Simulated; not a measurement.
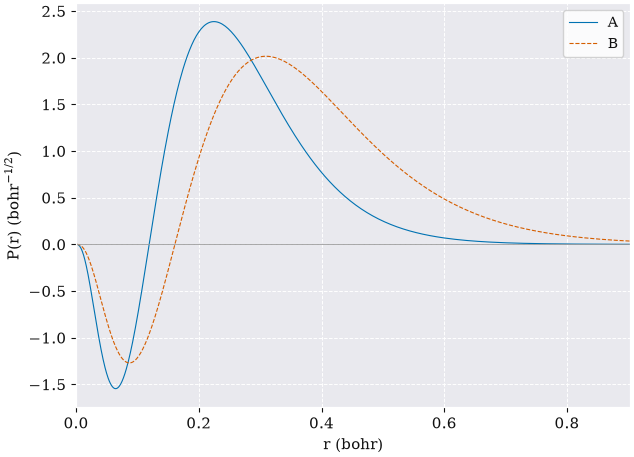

Two nuclei with the same 48 electrons, [Kr] 4d10 4f2 (high spin), were computed: Lv⁶⁸⁺; U⁴⁴⁺. The calculation used the in-house radial solver at this level: scalar-relativistic Kohn-Sham, PBE, spin-polarised, spherical densities, point nucleus.

The plot shows P(r) = r R(r) of the 4d up orbital in both runs (large components where relativistic).

### Which curve belongs to which run?

A is Lv⁶⁸⁺ (⟨r⟩ = 0.231 bohr, eigenvalue −5219 eV); B is U⁴⁴⁺ (⟨r⟩ = 0.323 bohr, eigenvalue −2426 eV). The larger nuclear charge pulls the orbital in.

Time and hardware: of two timed runs behind this, the shorter took 0.36 s of wall time and the longer 0.41 s, on one thread of Intel Xeon Platinum 8259CL. The hosts were shared with other jobs, which can slow a run.
